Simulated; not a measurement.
**Run report: WH6ClOF, molecular dynamics (part 1 of 4)**

- system: WH6ClOF
- method: RKS PBE0/def2-SVP

It belongs to a series of runs on one base structure; here: dynamics from the highest image of the converged band. Figures and captions count atoms from 1; the log counts them from 0 in places.

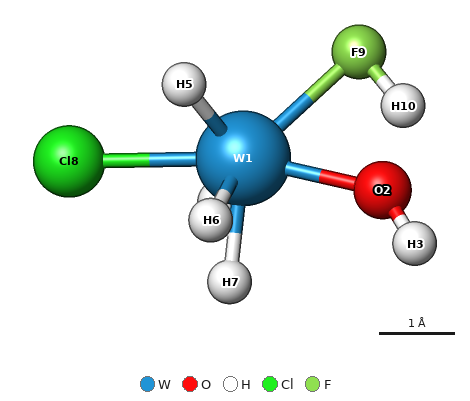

The structure as given in the input (ball-and-stick view, seen at a tilt; atoms are numbered from 1 in the order of the input). Sticks mark near contacts. Bond lengths as drawn: Cl–W 2.36 Å, F–H 1.06 Å, F–W 2.18 Å, H–O 0.96 Å, H–W 1.66 to 1.69 Å and O–W 2.00 Å.

### The input
```yaml
crystal:
  periodic: [false, false, false]
  atoms:
    - { symbol: W, position_ang: [0.251742, 0.299041, 0.08581] }
    - { symbol: O, position_ang: [0.025873, 0.11212, 2.059562] }
    - { symbol: H, position_ang: [-0.58566, -0.344306, 2.643631] }
    - { symbol: H, position_ang: [1.292459, -0.876849, -0.529007] }
    - { symbol: H, position_ang: [-0.508541, 1.682238, -0.50825] }
    - { symbol: H, position_ang: [-1.403068, 0.138187, 0.045756] }
    - { symbol: H, position_ang: [-0.470395, -1.197783, 0.042188] }
    - { symbol: Cl, position_ang: [0.01462, 0.150033, -2.259246] }
    - { symbol: F, position_ang: [1.709661, 1.318777, 1.34192] }
    - { symbol: H, position_ang: [1.101207, 0.87214, 2.091039] }
basis:
  gaussian: { orbitals: def2-SVP }
hamiltonian:
  xc: pbe0
md:
  timestep: 0.5
  n_steps: 200
  ensemble: nve
  temperature: 300.0
  initial_velocities: maxwell_boltzmann
  seed: 10300
```

Launched with:
```bash
dft run input.yaml --threads 2 --pin off --max-ram 3072MiB --backend cpu --events-out ev --progress --plain --runs-dir out
```

### What the program printed
```
Engine: dft, aarch64-unknown-linux-gnu
Functional definition: PBE0
  parameter a = 0.25
  parameter kappa = 0.804
  parameter beta = 0.06672455060314922
  exchange = (1 - a)*pbe_x(kappa = kappa, mu = beta*pi^2/3) + a*exact_x
  correlation = pbe_c(beta = beta)
1138 factors; integrals over basis functions are off by at most 3.8e-4 eV
mean field evaluation 1: about -19188.9165 eV, gradient 4.7e1 eV
mean field evaluation 2: about -19178.2429 eV, gradient 8.8e1 eV
mean field evaluation 4: about -19192.6190 eV, gradient 7.0e0 eV
mean field evaluation 8: about -19192.8003 eV, gradient 7.8e-1 eV
mean field evaluation 16: about -19192.8014 eV, gradient 4.9e-5 eV
mean field -19192.80144497 eV, -705.3224437547 hartree, gradient 5.0e-5 eV, S^2 0.000000; 0 other end points of the search recorded, 0 dependent functions left out
the calculation of the forces begins
reference -19192.80149046 eV, -705.3224454262 hartree; 27, 27 occupied and 81, 81 virtual orbitals, 1138 factors
md step     0: t =     0.00 fs  T =   300.0 K  F+E_penalty+E_count = -19192.80144497 eV  E_kin = 0.310224 eV  conserved = -19192.49122098 eV  (30 SCF iters)
these checks for a lower state are left out or cut short: starts, cluster_reference, orbital_swaps, neighbouring_geometries, increment
1138 factors; integrals over basis functions are off by at most 3.8e-4 eV
mean field -19192.79797411 eV, -705.3223162029 hartree, gradient 2.3e-5 eV, S^2 0.000000; 0 other end points of the search recorded, 0 dependent functions left out
the calculation of the forces begins
reference -19192.79801949 eV, -705.3223178706 hartree; 27, 27 occupied and 81, 81 virtual orbitals, 1138 factors
md step     1: t =     0.50 fs  T =   296.7 K  F+E_penalty+E_count = -19192.79797411 eV  E_kin = 0.306810 eV  conserved = -19192.49116373 eV  (37 SCF iters)
[... from here on the SCF iterations and repeated set-up lines of each step are left out, up to the last step ...]
md step     2: t =     1.00 fs  T =   287.1 K  F+E_penalty+E_count = -19192.78788155 eV  E_kin = 0.296854 eV  conserved = -19192.49102723 eV  (36 SCF iters)
md step     3: t =     1.50 fs  T =   273.1 K  F+E_penalty+E_count = -19192.77328870 eV  E_kin = 0.282422 eV  conserved = -19192.49086627 eV  (36 SCF iters)
md step     4: t =     2.00 fs  T =   257.2 K  F+E_penalty+E_count = -19192.75671869 eV  E_kin = 0.265985 eV  conserved = -19192.49073365 eV  (35 SCF iters)
md step     5: t =     2.50 fs  T =   241.4 K  F+E_penalty+E_count = -19192.74026194 eV  E_kin = 0.249599 eV  conserved = -19192.49066290 eV  (37 SCF iters)
md step     6: t =     3.00 fs  T =   226.7 K  F+E_penalty+E_count = -19192.72503878 eV  E_kin = 0.234378 eV  conserved = -19192.49066110 eV  (38 SCF iters)
md step     7: t =     3.50 fs  T =   213.1 K  F+E_penalty+E_count = -19192.71108870 eV  E_kin = 0.220381 eV  conserved = -19192.49070790 eV  (36 SCF iters)
md step     8: t =     4.00 fs  T =   200.1 K  F+E_penalty+E_count = -19192.69769728 eV  E_kin = 0.206935 eV  conserved = -19192.49076206 eV  (36 SCF iters)
md step     9: t =     4.50 fs  T =   186.9 K  F+E_penalty+E_count = -19192.68404550 eV  E_kin = 0.193267 eV  conserved = -19192.49077821 eV  (36 SCF iters)
md step    10: t =     5.00 fs  T =   173.3 K  F+E_penalty+E_count = -19192.66990838 eV  E_kin = 0.179176 eV  conserved = -19192.49073207 eV  (37 SCF iters)
md step    11: t =     5.50 fs  T =   159.9 K  F+E_penalty+E_count = -19192.65600972 eV  E_kin = 0.165367 eV  conserved = -19192.49064244 eV  (37 SCF iters)
md step    12: t =     6.00 fs  T =   148.1 K  F+E_penalty+E_count = -19192.64371445 eV  E_kin = 0.153146 eV  conserved = -19192.49056885 eV  (37 SCF iters)
md step    13: t =     6.50 fs  T =   138.8 K  F+E_penalty+E_count = -19192.63412463 eV  E_kin = 0.143552 eV  conserved = -19192.49057293 eV  (37 SCF iters)
md step    14: t =     7.00 fs  T =   132.0 K  F+E_penalty+E_count = -19192.62715750 eV  E_kin = 0.136487 eV  conserved = -19192.49067041 eV  (37 SCF iters)
md step    15: t =     7.50 fs  T =   126.2 K  F+E_penalty+E_count = -19192.62132112 eV  E_kin = 0.130508 eV  conserved = -19192.49081310 eV  (36 SCF iters)
md step    16: t =     8.00 fs  T =   119.4 K  F+E_penalty+E_count = -19192.61443184 eV  E_kin = 0.123508 eV  conserved = -19192.49092353 eV  (31 SCF iters)
md step    17: t =     8.50 fs  T =   110.1 K  F+E_penalty+E_count = -19192.60479085 eV  E_kin = 0.113846 eV  conserved = -19192.49094488 eV  (37 SCF iters)
md step    18: t =     9.00 fs  T =    97.9 K  F+E_penalty+E_count = -19192.59206604 eV  E_kin = 0.101197 eV  conserved = -19192.49086906 eV  (37 SCF iters)
md step    19: t =     9.50 fs  T =    83.9 K  F+E_penalty+E_count = -19192.57743987 eV  E_kin = 0.086710 eV  conserved = -19192.49073017 eV  (36 SCF iters)
md step    20: t =    10.00 fs  T =    70.1 K  F+E_penalty+E_count = -19192.56309540 eV  E_kin = 0.072515 eV  conserved = -19192.49058040 eV  (36 SCF iters)
md step    21: t =    10.50 fs  T =    58.9 K  F+E_penalty+E_count = -19192.55140020 eV  E_kin = 0.060933 eV  conserved = -19192.49046730 eV  (35 SCF iters)
md step    22: t =    11.00 fs  T =    52.0 K  F+E_penalty+E_count = -19192.54414916 eV  E_kin = 0.053729 eV  conserved = -19192.49042005 eV  (35 SCF iters)
md step    23: t =    11.50 fs  T =    50.0 K  F+E_penalty+E_count = -19192.54209850 eV  E_kin = 0.051655 eV  conserved = -19192.49044305 eV  (37 SCF iters)
md step    24: t =    12.00 fs  T =    52.6 K  F+E_penalty+E_count = -19192.54489920 eV  E_kin = 0.054384 eV  conserved = -19192.49051564 eV  (36 SCF iters)
md step    25: t =    12.50 fs  T =    58.8 K  F+E_penalty+E_count = -19192.55143539 eV  E_kin = 0.060838 eV  conserved = -19192.49059755 eV  (36 SCF iters)
md step    26: t =    13.00 fs  T =    67.5 K  F+E_penalty+E_count = -19192.56045862 eV  E_kin = 0.069813 eV  conserved = -19192.49064589 eV  (36 SCF iters)
md step    27: t =    13.50 fs  T =    78.0 K  F+E_penalty+E_count = -19192.57124654 eV  E_kin = 0.080607 eV  conserved = -19192.49063955 eV  (36 SCF iters)
md step    28: t =    14.00 fs  T =    90.2 K  F+E_penalty+E_count = -19192.58390435 eV  E_kin = 0.093305 eV  conserved = -19192.49059927 eV  (36 SCF iters)
md step    29: t =    14.50 fs  T =   104.9 K  F+E_penalty+E_count = -19192.59902544 eV  E_kin = 0.108444 eV  conserved = -19192.49058125 eV  (36 SCF iters)
md step    30: t =    15.00 fs  T =   122.0 K  F+E_penalty+E_count = -19192.61683630 eV  E_kin = 0.126199 eV  conserved = -19192.49063721 eV  (36 SCF iters)
md step    31: t =    15.50 fs  T =   140.9 K  F+E_penalty+E_count = -19192.63642711 eV  E_kin = 0.145658 eV  conserved = -19192.49076945 eV  (35 SCF iters)
md step    32: t =    16.00 fs  T =   159.4 K  F+E_penalty+E_count = -19192.65572688 eV  E_kin = 0.164804 eV  conserved = -19192.49092276 eV  (36 SCF iters)
md step    33: t =    16.50 fs  T =   175.3 K  F+E_penalty+E_count = -19192.67233823 eV  E_kin = 0.181316 eV  conserved = -19192.49102259 eV  (34 SCF iters)
md step    34: t =    17.00 fs  T =   187.3 K  F+E_penalty+E_count = -19192.68467338 eV  E_kin = 0.193650 eV  conserved = -19192.49102382 eV  (31 SCF iters)
md step    35: t =    17.50 fs  T =   195.1 K  F+E_penalty+E_count = -19192.69265988 eV  E_kin = 0.201728 eV  conserved = -19192.49093214 eV  (34 SCF iters)
md step    36: t =    18.00 fs  T =   200.1 K  F+E_penalty+E_count = -19192.69767525 eV  E_kin = 0.206883 eV  conserved = -19192.49079274 eV  (34 SCF iters)
md step    37: t =    18.50 fs  T =   204.2 K  F+E_penalty+E_count = -19192.70186917 eV  E_kin = 0.211208 eV  conserved = -19192.49066165 eV  (34 SCF iters)
md step    38: t =    19.00 fs  T =   209.6 K  F+E_penalty+E_count = -19192.70728473 eV  E_kin = 0.216701 eV  conserved = -19192.49058372 eV  (35 SCF iters)
md step    39: t =    19.50 fs  T =   217.2 K  F+E_penalty+E_count = -19192.71514281 eV  E_kin = 0.224564 eV  conserved = -19192.49057930 eV  (36 SCF iters)
md step    40: t =    20.00 fs  T =   227.1 K  F+E_penalty+E_count = -19192.72551026 eV  E_kin = 0.234870 eV  conserved = -19192.49064064 eV  (36 SCF iters)
md step    41: t =    20.50 fs  T =   238.6 K  F+E_penalty+E_count = -19192.73742351 eV  E_kin = 0.246689 eV  conserved = -19192.49073468 eV  (36 SCF iters)
md step    42: t =    21.00 fs  T =   250.1 K  F+E_penalty+E_count = -19192.74941871 eV  E_kin = 0.258607 eV  conserved = -19192.49081215 eV  (36 SCF iters)
md step    43: t =    21.50 fs  T =   260.6 K  F+E_penalty+E_count = -19192.76029097 eV  E_kin = 0.269460 eV  conserved = -19192.49083083 eV  (37 SCF iters)
md step    44: t =    22.00 fs  T =   269.8 K  F+E_penalty+E_count = -19192.76974289 eV  E_kin = 0.278963 eV  conserved = -19192.49077969 eV  (37 SCF iters)
md step    45: t =    22.50 fs  T =   278.4 K  F+E_penalty+E_count = -19192.77853828 eV  E_kin = 0.287845 eV  conserved = -19192.49069365 eV  (38 SCF iters)
md step    46: t =    23.00 fs  T =   287.5 K  F+E_penalty+E_count = -19192.78795878 eV  E_kin = 0.297321 eV  conserved = -19192.49063793 eV  (35 SCF iters)
md step    47: t =    23.50 fs  T =   298.0 K  F+E_penalty+E_count = -19192.79882537 eV  E_kin = 0.308163 eV  conserved = -19192.49066222 eV  (36 SCF iters)
md step    48: t =    24.00 fs  T =   309.5 K  F+E_penalty+E_count = -19192.81076542 eV  E_kin = 0.320006 eV  conserved = -19192.49075962 eV  (36 SCF iters)
md step    49: t =    24.50 fs  T =   320.5 K  F+E_penalty+E_count = -19192.82232094 eV  E_kin = 0.331452 eV  conserved = -19192.49086921 eV  (35 SCF iters)
md step    50: t =    25.00 fs  T =   329.7 K  F+E_penalty+E_count = -19192.83186489 eV  E_kin = 0.340944 eV  conserved = -19192.49092040 eV  (35 SCF iters)
md step    51: t =    25.50 fs  T =   336.3 K  F+E_penalty+E_count = -19192.83868208 eV  E_kin = 0.347805 eV  conserved = -19192.49087693 eV  (35 SCF iters)
md step    52: t =    26.00 fs  T =   341.1 K  F+E_penalty+E_count = -19192.84352978 eV  E_kin = 0.352775 eV  conserved = -19192.49075513 eV  (32 SCF iters)
md step    53: t =    26.50 fs  T =   346.0 K  F+E_penalty+E_count = -19192.84841043 eV  E_kin = 0.357802 eV  conserved = -19192.49060854 eV  (36 SCF iters)
md step    54: t =    27.00 fs  T =   353.2 K  F+E_penalty+E_count = -19192.85575846 eV  E_kin = 0.365256 eV  conserved = -19192.49050238 eV  (36 SCF iters)
md step    55: t =    27.50 fs  T =   364.5 K  F+E_penalty+E_count = -19192.86743286 eV  E_kin = 0.376942 eV  conserved = -19192.49049041 eV  (35 SCF iters)
md step    56: t =    28.00 fs  T =   380.3 K  F+E_penalty+E_count = -19192.88388801 eV  E_kin = 0.393291 eV  conserved = -19192.49059715 eV  (36 SCF iters)
md step    57: t =    28.50 fs  T =   399.4 K  F+E_penalty+E_count = -19192.90381599 eV  E_kin = 0.413013 eV  conserved = -19192.49080272 eV  (36 SCF iters)
md step    58: t =    29.00 fs  T =   419.2 K  F+E_penalty+E_count = -19192.92448594 eV  E_kin = 0.433451 eV  conserved = -19192.49103486 eV  (35 SCF iters)
md step    59: t =    29.50 fs  T =   436.8 K  F+E_penalty+E_count = -19192.94286775 eV  E_kin = 0.451685 eV  conserved = -19192.49118272 eV  (35 SCF iters)
md step    60: t =    30.00 fs  T =   450.8 K  F+E_penalty+E_count = -19192.95728438 eV  E_kin = 0.466137 eV  conserved = -19192.49114700 eV  (35 SCF iters)
md step    61: t =    30.50 fs  T =   462.1 K  F+E_penalty+E_count = -19192.96879776 eV  E_kin = 0.477877 eV  conserved = -19192.49092122 eV  (37 SCF iters)
md step    62: t =    31.00 fs  T =   474.4 K  F+E_penalty+E_count = -19192.98116498 eV  E_kin = 0.490524 eV  conserved = -19192.49064101 eV  (36 SCF iters)
md step    63: t =    31.50 fs  T =   491.5 K  F+E_penalty+E_count = -19192.99873251 eV  E_kin = 0.508209 eV  conserved = -19192.49052341 eV  (35 SCF iters)
md step    64: t =    32.00 fs  T =   515.0 K  F+E_penalty+E_count = -19193.02324401 eV  E_kin = 0.532543 eV  conserved = -19192.49070126 eV  (35 SCF iters)
md step    65: t =    32.50 fs  T =   542.4 K  F+E_penalty+E_count = -19193.05195420 eV  E_kin = 0.560856 eV  conserved = -19192.49109796 eV  (36 SCF iters)
md step    66: t =    33.00 fs  T =   568.0 K  F+E_penalty+E_count = -19193.07880520 eV  E_kin = 0.587327 eV  conserved = -19192.49147816 eV  (36 SCF iters)
md step    67: t =    33.50 fs  T =   586.3 K  F+E_penalty+E_count = -19193.09793801 eV  E_kin = 0.606315 eV  conserved = -19192.49162256 eV  (37 SCF iters)
md step    68: t =    34.00 fs  T =   595.3 K  F+E_penalty+E_count = -19193.10702608 eV  E_kin = 0.615566 eV  conserved = -19192.49146024 eV  (37 SCF iters)
md step    69: t =    34.50 fs  T =   597.0 K  F+E_penalty+E_count = -19193.10845620 eV  E_kin = 0.617385 eV  conserved = -19192.49107112 eV  (36 SCF iters)
md step    70: t =    35.00 fs  T =   597.2 K  F+E_penalty+E_count = -19193.10819643 eV  E_kin = 0.617586 eV  conserved = -19192.49061087 eV  (32 SCF iters)
md step    71: t =    35.50 fs  T =   602.6 K  F+E_penalty+E_count = -19193.11341735 eV  E_kin = 0.623183 eV  conserved = -19192.49023391 eV  (37 SCF iters)
md step    72: t =    36.00 fs  T =   618.9 K  F+E_penalty+E_count = -19193.13004886 eV  E_kin = 0.639998 eV  conserved = -19192.49005060 eV  (36 SCF iters)
md step    73: t =    36.50 fs  T =   648.8 K  F+E_penalty+E_count = -19193.16098927 eV  E_kin = 0.670876 eV  conserved = -19192.49011342 eV  (37 SCF iters)
md step    74: t =    37.00 fs  T =   691.3 K  F+E_penalty+E_count = -19193.20524608 eV  E_kin = 0.714832 eV  conserved = -19192.49041383 eV  (36 SCF iters)
md step    75: t =    37.50 fs  T =   741.9 K  F+E_penalty+E_count = -19193.25809368 eV  E_kin = 0.767216 eV  conserved = -19192.49087806 eV  (37 SCF iters)
md step    76: t =    38.00 fs  T =   793.9 K  F+E_penalty+E_count = -19193.31230149 eV  E_kin = 0.820935 eV  conserved = -19192.49136648 eV  (37 SCF iters)
md step    77: t =    38.50 fs  T =   840.1 K  F+E_penalty+E_count = -19193.36039499 eV  E_kin = 0.868702 eV  conserved = -19192.49169340 eV  (36 SCF iters)
md step    78: t =    39.00 fs  T =   876.0 K  F+E_penalty+E_count = -19193.39754872 eV  E_kin = 0.905853 eV  conserved = -19192.49169612 eV  (36 SCF iters)
md step    79: t =    39.50 fs  T =   901.9 K  F+E_penalty+E_count = -19193.42398681 eV  E_kin = 0.932634 eV  conserved = -19192.49135280 eV  (36 SCF iters)
md step    80: t =    40.00 fs  T =   922.8 K  F+E_penalty+E_count = -19193.44513633 eV  E_kin = 0.954265 eV  conserved = -19192.49087099 eV  (36 SCF iters)
md step    81: t =    40.50 fs  T =   945.5 K  F+E_penalty+E_count = -19193.46836435 eV  E_kin = 0.977756 eV  conserved = -19192.49060848 eV  (35 SCF iters)
md step    82: t =    41.00 fs  T =   973.7 K  F+E_penalty+E_count = -19193.49765165 eV  E_kin = 1.006853 eV  conserved = -19192.49079849 eV  (35 SCF iters)
md step    83: t =    41.50 fs  T =  1004.6 K  F+E_penalty+E_count = -19193.53021207 eV  E_kin = 1.038886 eV  conserved = -19192.49132578 eV  (36 SCF iters)
md step    84: t =    42.00 fs  T =  1031.2 K  F+E_penalty+E_count = -19193.55819100 eV  E_kin = 1.066368 eV  conserved = -19192.49182263 eV  (37 SCF iters)
md step    85: t =    42.50 fs  T =  1046.4 K  F+E_penalty+E_count = -19193.57407579 eV  E_kin = 1.082095 eV  conserved = -19192.49198067 eV  (36 SCF iters)
md step    86: t =    43.00 fs  T =  1047.9 K  F+E_penalty+E_count = -19193.57537914 eV  E_kin = 1.083636 eV  conserved = -19192.49174353 eV  (36 SCF iters)
md step    87: t =    43.50 fs  T =  1039.0 K  F+E_penalty+E_count = -19193.56566810 eV  E_kin = 1.074404 eV  conserved = -19192.49126444 eV  (36 SCF iters)
md step    88: t =    44.00 fs  T =  1026.6 K  F+E_penalty+E_count = -19193.55236270 eV  E_kin = 1.061600 eV  conserved = -19192.49076228 eV  (33 SCF iters)
md step    89: t =    44.50 fs  T =  1018.3 K  F+E_penalty+E_count = -19193.54336865 eV  E_kin = 1.052953 eV  conserved = -19192.49041573 eV  (35 SCF iters)
md step    90: t =    45.00 fs  T =  1019.2 K  F+E_penalty+E_count = -19193.54421382 eV  E_kin = 1.053889 eV  conserved = -19192.49032520 eV  (35 SCF iters)
md step    91: t =    45.50 fs  T =  1030.7 K  F+E_penalty+E_count = -19193.55638302 eV  E_kin = 1.065871 eV  conserved = -19192.49051230 eV  (35 SCF iters)
md step    92: t =    46.00 fs  T =  1050.2 K  F+E_penalty+E_count = -19193.57693525 eV  E_kin = 1.086008 eV  conserved = -19192.49092762 eV  (36 SCF iters)
md step    93: t =    46.50 fs  T =  1071.4 K  F+E_penalty+E_count = -19193.59932578 eV  E_kin = 1.107876 eV  conserved = -19192.49145020 eV  (36 SCF iters)
md step    94: t =    47.00 fs  T =  1086.5 K  F+E_penalty+E_count = -19193.61539326 eV  E_kin = 1.123500 eV  conserved = -19192.49189276 eV  (36 SCF iters)
md step    95: t =    47.50 fs  T =  1089.2 K  F+E_penalty+E_count = -19193.61834629 eV  E_kin = 1.126304 eV  conserved = -19192.49204274 eV  (36 SCF iters)
md step    96: t =    48.00 fs  T =  1077.5 K  F+E_penalty+E_count = -19193.60601228 eV  E_kin = 1.114243 eV  conserved = -19192.49176978 eV  (36 SCF iters)
md step    97: t =    48.50 fs  T =  1055.5 K  F+E_penalty+E_count = -19193.58264407 eV  E_kin = 1.091467 eV  conserved = -19192.49117709 eV  (36 SCF iters)
md step    98: t =    49.00 fs  T =  1031.4 K  F+E_penalty+E_count = -19193.55716023 eV  E_kin = 1.066521 eV  conserved = -19192.49063931 eV  (35 SCF iters)
md step    99: t =    49.50 fs  T =  1012.5 K  F+E_penalty+E_count = -19193.53752927 eV  E_kin = 1.046963 eV  conserved = -19192.49056587 eV  (35 SCF iters)
md step   100: t =    50.00 fs  T =   999.8 K  F+E_penalty+E_count = -19193.52486327 eV  E_kin = 1.033831 eV  conserved = -19192.49103239 eV  (35 SCF iters)
md step   101: t =    50.50 fs  T =   987.1 K  F+E_penalty+E_count = -19193.51239496 eV  E_kin = 1.020700 eV  conserved = -19192.49169481 eV  (35 SCF iters)
md step   102: t =    51.00 fs  T =   965.4 K  F+E_penalty+E_count = -19193.49045570 eV  E_kin = 0.998346 eV  conserved = -19192.49210926 eV  (35 SCF iters)
md step   103: t =    51.50 fs  T =   929.3 K  F+E_penalty+E_count = -19193.45300975 eV  E_kin = 0.960940 eV  conserved = -19192.49206963 eV  (34 SCF iters)
md step   104: t =    52.00 fs  T =   879.2 K  F+E_penalty+E_count = -19193.40086073 eV  E_kin = 0.909201 eV  conserved = -19192.49165977 eV  (35 SCF iters)
md step   105: t =    52.50 fs  T =   821.4 K  F+E_penalty+E_count = -19193.34054548 eV  E_kin = 0.849443 eV  conserved = -19192.49110298 eV  (34 SCF iters)
md step   106: t =    53.00 fs  T =   764.3 K  F+E_penalty+E_count = -19193.28096717 eV  E_kin = 0.790354 eV  conserved = -19192.49061362 eV  (35 SCF iters)
```

Time and hardware: the PBE0/def2-SVP dynamics run behind this (10 atoms in its input) took 9.9 min (wall time) on 2 threads of Arm Neoverse V2, with a peak memory of 0.24 GiB. The host was shared, and the program was a development build.
